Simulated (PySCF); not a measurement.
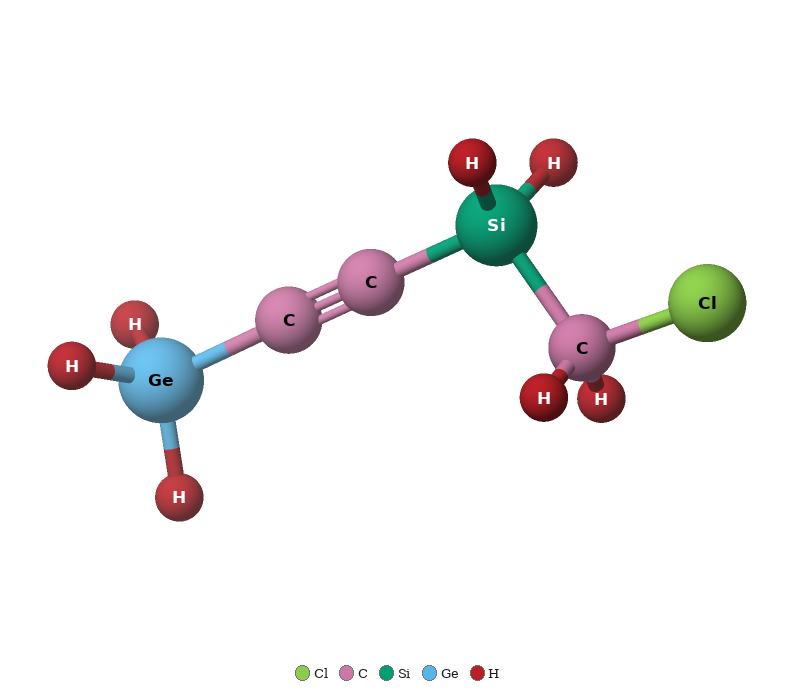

The geometry was computed by an optimisation with GFN2-xTB. No frequency run is at hand to confirm it as a minimum. Method: CAM-B3LYP/def2-SVPD, gas phase (PySCF 2.14.0). Excitations: vertical, linear response.

Computed properties:

The species is C₃H₇ClGeSi (`ClC[SiH2]C#[C][GeH3]`).
- dipole moment: 2.32 D
- HOMO energy (Kohn–Sham orbital): −9.31 eV
- LUMO energy (Kohn–Sham orbital): 0.35 eV
- HOMO–LUMO gap: 9.66 eV
- mean static polarisability: 107.7 bohr³
- lowest vertical singlet excitation: 5.73 eV
- its oscillator strength: 0.000
- brightest of the 8 lowest singlets: 6.79 eV
- its oscillator strength: 0.09

The geometry is semi-empirical. Around Ge, Si such bond lengths and angles can be off by a tenth of an ångström or more and by several degrees, and values that hang on the shape move with them.

Timing: the TDDFT CAM-B3LYP/def2-SVPD run behind this (13 atoms in its input) needed 95 s of wall time on one thread (processor not recorded).
